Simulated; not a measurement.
# BeInH3 (model cell, started as cubic perovskite with Be in the octahedra), mode at Γ of 598.8i cm⁻¹, pattern of space group no. 160: energy from the parent against largest atomic shift, fitted and tested on a withheld row

System: BeInH3 (model cell, started as cubic perovskite with Be in the octahedra), mode at Γ of 598.8i cm⁻¹, pattern of space group no. 160, 1 In, 1 Be and 3 H in the cell. Cell as run: a = 3.530, b = 3.530, c = 3.530 Å, angles 90.0, 90.0, 90.0°, 5 atoms. From the study “BeInH3 (model cell, started as cubic perovskite with Be in the octahedra): following an unstable mode”.

Method: DFT LDA, scalar-relativistic, plane waves, PAW; PAW set soft_1. Settings shared by all rows: cutoff 420 eV, Methfessel-Paxton occupations, smearing width 0.2 eV. Each path keeps the symmetry of its pattern, so a lower phase may lie along a pattern not tried. The starting cell was built on a prototype and not taken from a measurement, so the phase need not exist.

Computed values, one withheld:

```
largest atomic shift (Å)  energy from the parent (meV/atom)
                       0                               0.00
                    0.04                              -0.82
                    0.08                              -3.18
                    0.14                              -8.82
                    0.22                             -17.64
                    0.32                                  ?
                    0.45                             -10.52
                     0.6                              49.37
```

Fit the rows given and predict the energy from the parent at largest atomic shift = 0.32 Å.

**Law.** Measured from the parent, where it is zero, the energy is expanded in even powers of the amplitude, as for a mode whose two signs are alike. In symbols, E = c2 u² + c4 u⁴ + c6 u⁶, with energy from the parent in meV/atom.

**Fit.** Least squares on 6 rows gives c2 = -492.694, c4 = 2726.07 and c6 = -2712.63.

```
largest atomic shift (Å)  computed      fit  computed − fit
                    0.04     -0.82   -0.781          -0.039
                    0.08     -3.18   -3.042          -0.138
                    0.14     -8.82   -8.630          -0.190
                    0.22    -17.64  -17.768           0.128
                    0.45    -10.52  -10.510          -0.010
                     0.6     49.37   49.368           0.002
```

The quadratic term is negative, so the parent is unstable along this mode; the fit's minimum lies at u = 0.328 Å, 24.8 meV/atom down.

**Prediction.** At largest atomic shift = 0.32 Å the law predicts -24.780 meV/atom. The computed value is -23.96 meV/atom, 0.820 above the prediction (3.3 % of it). The row lies between fitted rows, so this is an interpolation. The miss is 7.4 times the rms residual of the fit, 0.110.

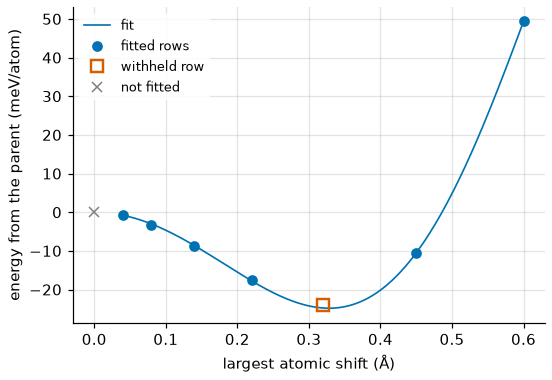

The rows, the fitted law and the withheld row.

Measured cost of this study's runs, whether or not they are used above (LDA, BeInH3, cutoff 420 eV), all on 4 threads of Arm Neoverse V1, shared host:

| run | atoms | k-mesh | q-mesh | runs | wall time |
| --- | --- | --- | --- | --- | --- |
| SCF | 5 | 6×6×6 | – | 1 | 0.4 s |
| cell relaxation | 5 | 10×10×10 | – | 1 | 2 s |
| cell relaxation | 5 | 12×12×12 | – | 2 | 3.2 s to 2 min each |
| DFPT phonons | 5 | 12×12×12 | – | 1 | 18 s |
| DFPT phonons | 5 | 12×12×12 | 4×4×4 | 1 | 7.5 min |
| SCF | 10 | 10×8×8 | – | 7 | 3.1 to 3.7 s each |
| cell relaxation | 10 | 10×8×8 | – | 1 | 60 s |
| cell relaxation | 10 | 8×8×8 | – | 1 | 19 s |
| DFPT phonons | 10 | 8×8×8 | – | 1 | 2.1 min |
| SCF | 5 | 12×12×12 | – | 16 | 0.91 to 4.9 s each |
| cell relaxation | 5 | 12×12×6 | – | 1 | 15 s |
| DFPT phonons | 5 | 12×12×6 | – | 1 | 25 s |

[Logs are printed without paths, hosts, clocks, repeated set-up lines and the standing remarks that a program may print on its own settings, such as how far it seeks lower states.]

[Hosts, paths, dates, database ids (printed as entryN), source tags and the programs' standing remarks are cut or masked in the printed files.]
